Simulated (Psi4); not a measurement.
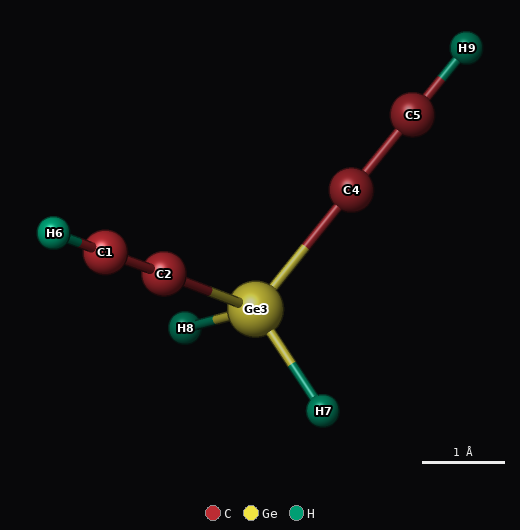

Figure 1. The structure (ball-and-stick view, seen at a tilt; atoms are numbered from 1 in the order of the input). Sticks mark near contacts.

Single-point calculation of C4H4Ge

System: C4H4Ge.
Method: r2SCAN/def2-TZVPP, RKS, dispersion D4 (Psi4 1.11).

The geometry was optimised with PBE0/def2-TZVP.

**Input (c4h4ge.dat)**
```
memory 5.5 GB

molecule {
  0 1
  C      1.340123    -0.018143     2.310478
  C      0.994478    -0.280675     1.187054
  Ge     0.467137    -0.708219    -0.583917
  C     -1.040564     0.349281    -1.037643
  C     -1.999085     1.016085    -1.332740
  H      1.641005     0.217029     3.305673
  H      1.616013    -0.387028    -1.543750
  H      0.083479    -2.188937    -0.652216
  H     -2.847149     1.607733    -1.591561
  symmetry c1
}

set globals {
  basis                def2-TZVPP
  scf_type             df
  dft_radial_points    99
  dft_spherical_points 590
}

energy('r2scan-d4')
```

Run on 2 threads of Intel Xeon (Granite Rapids), 64 GiB of memory available, shared host.

Run as:
```bash
psi4 -i c4h4ge.dat -o c4h4ge.out -n 2
```

**The program's output**
```
Psi4 1.11 release

   => Loading Basis Set <=

    Name: DEF2-TZVPP
    Role: ORBITAL
    Keyword: BASIS

   => R2SCAN-D4(BJ,EEQ)ATM: Empirical Dispersion <=

        a1 =       0.515592
        a2 =       5.773429
       alp =      16.000000
        s6 =       1.000000
        s8 =       0.601875
        s9 =       1.000000
        ga =       3.000000
        gc =       2.000000
        wf =       6.000000

         ---------------------------------------------------------
                                   SCF
                              RKS Reference
                        2 Threads,   5245 MiB Core
         ---------------------------------------------------------

  ==> Geometry <==

    Molecular point group: c1
    Full point group: C1

    Geometry (in Angstrom), charge = 0, multiplicity = 1:

       Center              X                  Y                   Z               Mass
    ------------   -----------------  -----------------  -----------------  -----------------
         C            1.129186699859     0.301905390121     2.549644941234    12.000000000000
         C            0.783541699859     0.039373390121     1.426220941234    12.000000000000
         GE           0.256200699859    -0.388170609879    -0.344750058766    73.921177761000
         C           -1.251500300141     0.669329390121    -0.798476058766    12.000000000000
         C           -2.210021300141     1.336133390121    -1.093573058766    12.000000000000
         H            1.430068699859     0.537077390121     3.544839941234     1.007825032230
         H            1.405076699859    -0.066979609879    -1.304583058766     1.007825032230
         H           -0.127457300141    -1.868888609879    -0.413049058766     1.007825032230
         H           -3.058085300141     1.927781390121    -1.352394058766     1.007825032230

  Running in c1 symmetry.

  Rotational constants: A =      0.20676  B =      0.07134  C =      0.05413 [cm^-1]
  Rotational constants: A =   6198.36897  B =   2138.59486  C =   1622.88707 [MHz]
  Nuclear repulsion =  273.336858727765673

  Charge       = 0
  Multiplicity = 1
  Electrons    = 60
  Nalpha       = 30
  Nbeta        = 30

  ==> Algorithm <==

  SCF Algorithm Type is DF.
  DIIS enabled.
  MOM disabled.
  Fractional occupation disabled.
  Guess Type is SAD.
  Energy threshold   = 1.00e-06
  Density threshold  = 1.00e-06
  Integral threshold = 1.00e-12

  ==> Primary Basis <==

  Basis Set: DEF2-TZVPP
    Blend: DEF2-TZVPP
    Number of shells: 84
    Number of basis functions: 228
    Number of Cartesian functions: 259
    Spherical Harmonics?: true
    Max angular momentum: 3

  ==> DFT Potential <==

   => LibXC <=

    Version 7.1.2

   => Composite Functional: R2SCAN-D4BJEEQATM <=

    r2SCAN Meta-GGA XC Functional  (0.1021/acs.jpclett.0c02405)

    Deriv               =              1
    GGA                 =           TRUE
    Meta                =           TRUE

    Exchange Hybrid     =          FALSE
    MP2 Hybrid          =          FALSE

   => Exchange Functionals <=

    1.0000   XC_MGGA_X_R2SCAN

   => Correlation Functionals <=

    1.0000   XC_MGGA_C_R2SCAN

   => LibXC Density Thresholds  <==

    XC_MGGA_C_R2SCAN:  1.00E-15
    XC_MGGA_X_R2SCAN:  1.00E-11

   => Molecular Quadrature <=

    Radial Scheme          =       TREUTLER
    Pruning Scheme         =           NONE
    Nuclear Scheme         =       TREUTLER

    Blocking Scheme        =         OCTREE
    BS radius alpha        =              1
    Pruning alpha          =              1
    Radial Points          =             99
    Spherical Points       =            590
    Total Points           =         499660
    Total Blocks           =           3550
    Max Points             =            256
    Max Functions          =            209
    Weights Tolerance      =       1.00E-15

   => Loading Basis Set <=

    Name: (DEF2-TZVPP AUX)
    Role: JKFIT
    Keyword: DF_BASIS_SCF

  ==> Integral Setup <==

  DFHelper Memory: AOs need 0.242 GiB; user supplied 0.242 GiB.
  SCF_SUBTYPE=INCORE selected. In-core MEM_DF algorithm will be used.
  Using in-core AOs.

  ==> MemDFJK: Density-Fitted J/K Matrices <==

    J tasked:                   Yes
    K tasked:                    No
    wK tasked:                   No
    Memory [MiB]:               247
    Algorithm:                 Core
    Schwarz Cutoff:           1E-12
    Mask sparsity (%):       8.7258
    Fitting Condition:        1E-10

   => Auxiliary Basis Set <=

  Basis Set: (DEF2-TZVPP AUX)
    Blend: DEF2-UNIVERSAL-JKFIT
    Number of shells: 184
    Number of basis functions: 638
    Number of Cartesian functions: 807
    Spherical Harmonics?: true
    Max angular momentum: 5

  Cached 50.0% of DFT collocation blocks in 2.676 [GiB].

  Minimum eigenvalue in the overlap matrix is 1.6188777616E-05.
  Reciprocal condition number of the overlap matrix is 2.6144735605E-06.
    Using symmetric orthogonalization.

  ==> Pre-Iterations <==

  SCF Guess: Superposition of Atomic Densities via on-the-fly atomic UHF (no occupation information).

   -------------------------
    Irrep   Nso     Nmo
   -------------------------
     A        228     228
   -------------------------
    Total     228     228
   -------------------------

  ==> Iterations <==

                           Total Energy        Delta E     RMS |[F,P]|

   @DF-RKS iter SAD: -2227.94584836952708   -2.22795e+03   0.00000e+00
   @DF-RKS iter   1: -2229.72485472803874   -1.77901e+00   1.41258e-02 ADIIS/DIIS
   @DF-RKS iter   2: -2220.76606230769494    8.95879e+00   3.88490e-02 ADIIS/DIIS
   @DF-RKS iter   3: -2231.36867667620072   -1.06026e+01   3.94797e-03 ADIIS/DIIS
   @DF-RKS iter   4: -2231.21498388618420    1.53693e-01   3.93949e-03 ADIIS/DIIS
   @DF-RKS iter   5: -2231.61631407958703   -4.01330e-01   1.04239e-03 ADIIS/DIIS
   @DF-RKS iter   6: -2231.64293380641311   -2.66197e-02   2.29289e-04 ADIIS/DIIS
   @DF-RKS iter   7: -2231.64433106847673   -1.39726e-03   4.51062e-05 DIIS
   @DF-RKS iter   8: -2231.64439593550651   -6.48670e-05   5.59711e-06 DIIS
   @DF-RKS iter   9: -2231.64439699514469   -1.05964e-06   1.38580e-06 DIIS
   @DF-RKS iter  10: -2231.64439705740324   -6.22586e-08   3.07686e-07 DIIS
  Energy and wave function converged.

  ==> Post-Iterations <==

   Electrons on quadrature grid:
      Ntotal   =   59.9999998889 ; deviation = -1.111e-07

    Orbital Energies [Eh]
    ---------------------

    Doubly Occupied:

       1A   -398.174580     2A    -49.611388     3A    -44.101093
       4A    -44.100922     5A    -44.100684     6A    -10.045346
       7A    -10.045317     8A    -10.039115     9A    -10.039111
      10A     -6.180060    11A     -4.331957    12A     -4.331121
      13A     -4.330126    14A     -1.146180    15A     -1.145317
      16A     -1.144029    17A     -1.142095    18A     -1.141955
      19A     -0.724336    20A     -0.717013    21A     -0.579828
      22A     -0.516127    23A     -0.495285    24A     -0.389797
      25A     -0.365936    26A     -0.348064    27A     -0.275480
      28A     -0.272864    29A     -0.267562    30A     -0.264722

    Virtual:

      31A     -0.032008    32A     -0.031696    33A     -0.013791
      34A      0.000565    35A      0.030472    36A      0.062167
      37A      0.078148    38A      0.102425    39A      0.105230
      40A      0.134995    41A      0.144153    42A      0.162470
      43A      0.200789    44A      0.204650    45A      0.218363
      46A      0.224400    47A      0.230261    48A      0.243777
      49A      0.290120    50A      0.303797    51A      0.307067
      52A      0.354484    53A      0.368520    54A      0.369376
      55A      0.380513    56A      0.398393    57A      0.404858
      58A      0.414611    59A      0.415892    60A      0.431682
      61A      0.432437    62A      0.441537    63A      0.481139
      64A      0.490418    65A      0.559844    66A      0.601593
      67A      0.612685    68A      0.616058    69A      0.651209
      70A      0.661128    71A      0.664532    72A      0.692521
      73A      0.696187    74A      0.709684    75A      0.739117
      76A      0.752358    77A      0.826575    78A      0.849554
      79A      0.862798    80A      0.885136    81A      0.890724
      82A      0.913957    83A      0.916219    84A      0.923999
      85A      0.926462    86A      0.949098    87A      0.972821
      88A      0.991044    89A      1.028820    90A      1.038779
      91A      1.070032    92A      1.112240    93A      1.115054
      94A      1.159082    95A      1.183919    96A      1.237008
      97A      1.241041    98A      1.241148    99A      1.286556
     100A      1.292882   101A      1.297528   102A      1.325492
     103A      1.411386   104A      1.415340   105A      1.440409
     106A      1.445035   107A      1.471595   108A      1.474058
     109A      1.476282   110A      1.495437   111A      1.502284
     112A      1.527772   113A      1.567111   114A      1.581612
     115A      1.646544   116A      1.664514   117A      1.703720
     118A      1.717617   119A      1.753478   120A      1.802243
     121A      1.876883   122A      2.024794   123A      2.054416
     124A      2.056207   125A      2.060348   126A      2.076703
     127A      2.090770   128A      2.220509   129A      2.369044
     130A      2.452383   131A      2.511024   132A      2.528453
     133A      2.559154   134A      2.589102   135A      2.589272
     136A      2.589459   137A      2.590298   138A      2.656462
     139A      2.671882   140A      2.752311   141A      2.753719
     142A      2.782506   143A      2.791585   144A      2.843200
     145A      2.860201   146A      2.866032   147A      2.873443
     148A      2.879248   149A      2.952159   150A      2.958761
     151A      2.965546   152A      2.984751   153A      2.986926
     154A      2.992743   155A      2.995687   156A      2.996825
     157A      3.024747   158A      3.024917   159A      3.025226
     160A      3.026630   161A      3.068348   162A      3.132840
     163A      3.136851   164A      3.179089   165A      3.181368
     166A      3.188688   167A      3.198032   168A      3.215362
     169A      3.238211   170A      3.269654   171A      3.339910
     172A      3.341040   173A      3.388530   174A      3.432800
     175A      3.446161   176A      3.475331   177A      3.484196
     178A      3.494892   179A      3.516275   180A      3.552825
     181A      3.554222   182A      3.584704   183A      3.678784
     184A      3.747032   185A      3.776692   186A      3.798857
     187A      3.853224   188A      3.870594   189A      3.888966
     190A      3.930695   191A      4.025951   192A      4.028298
     193A      4.060069   194A      4.119728   195A      4.134128
     196A      4.141022   197A      4.163477   198A      4.195031
     199A      4.196442   200A      4.253980   201A      4.282439
     202A      4.292441   203A      4.459750   204A      4.509031
     205A      4.518857   206A      4.555558   207A      4.639640
     208A      4.683308   209A      4.849015   210A      4.873361
     211A      4.874059   212A      4.877750   213A      5.210871
     214A      5.303200   215A      5.406799   216A      5.420190
     217A      5.424861   218A      5.447248   219A      5.534408
     220A      5.822697   221A      5.969485   222A      5.997457
     223A      6.036562   224A      6.846559   225A     22.771533
     226A     22.888417   227A     23.292157   228A     23.328520

    Final Occupation by Irrep:
              A
    DOCC [    30 ]
    NA   [    30 ]
    NB   [    30 ]

  @DF-RKS Final Energy: -2231.64439705740324

   => Energetics <=

    Nuclear Repulsion Energy =            273.3368587277656729
    One-Electron Energy =               -3645.3574714255973959
    Two-Electron Energy =                1242.4075614397818299
    DFT Exchange-Correlation Energy =    -102.0296417129324738
    Empirical Dispersion Energy =          -0.0017040864203568
    VV10 Nonlocal Energy =                  0.0000000000000000
    Total Energy =                      -2231.6443970574032392

Computation Completed

Properties will be evaluated at   0.000000,   0.000000,   0.000000 [a0]

Properties computed using the SCF density matrix

 Multipole Moments:

 ------------------------------------------------------------------------------------
     Multipole            Electronic (a.u.)      Nuclear  (a.u.)        Total (a.u.)
 ------------------------------------------------------------------------------------

 L = 1.  Multiply by 2.5417464519 to convert [e a0] to [Debye]
 Dipole X            :          2.7017616           -2.7301516           -0.0283900
 Dipole Y            :         -4.0925523            4.1346837            0.0421315
 Dipole Z            :         -3.6381714            3.6768637            0.0386923
 Magnitude           :                                                    0.0638604

 ------------------------------------------------------------------------------------

	total time  =         34 seconds =       0.57 minutes

    Psi4 run time: 0:00:34.46
```

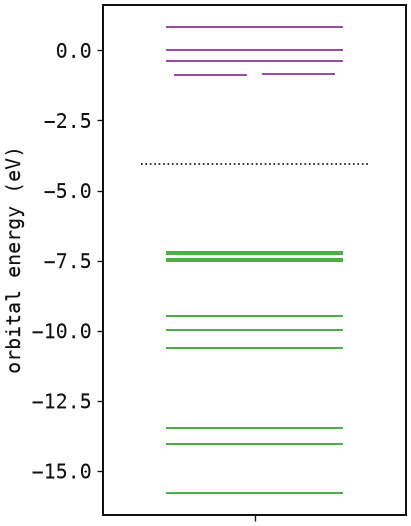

Figure 2. Orbital energies near the frontier; the dotted line parts filled from empty levels, and levels within 0.02 eV of each other stand side by side. Highest filled −7.20 eV, lowest empty −0.87 eV, 6.33 eV apart.

**Key numbers**

```csv
quantity,value
outcome,converged
total energy,−2231.644397 hartree
dispersion energy,−0.001704 hartree
basis functions,228
HOMO,−7.20 eV
LUMO,−0.87 eV
dipole moment,0.16 D
wall time,36 s (CPU time 2.1 min)
peak memory,3.3 GiB
```
